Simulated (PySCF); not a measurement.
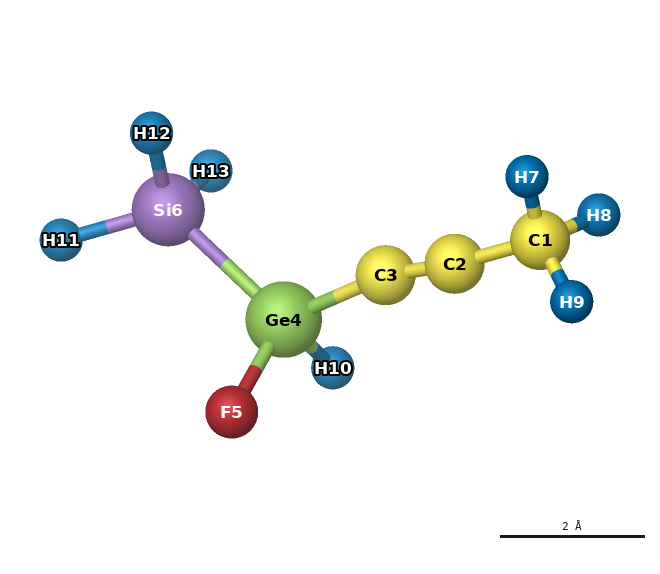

Numbered structure. Geometry: a frame of a GFN2-xTB molecular-dynamics simulation, not a minimum.

Which atoms are bonded, and how long are the bonds?

```tsv
bond	length (Å)
C1–C2	1.432
C1–H7	1.048
C1–H8	1.155
C1–H9	1.147
C2–C3	1.201
C3–Ge4	1.857
Ge4–F5	1.799
Ge4–Si6	2.357
Ge4–H10	1.587
Si6–H11	1.564
Si6–H12	1.442
Si6–H13	1.497
```

The PBE0/pcSseg-1 NMR shielding run behind this (13 atoms in its input) took 70 s on one thread (processor not recorded).
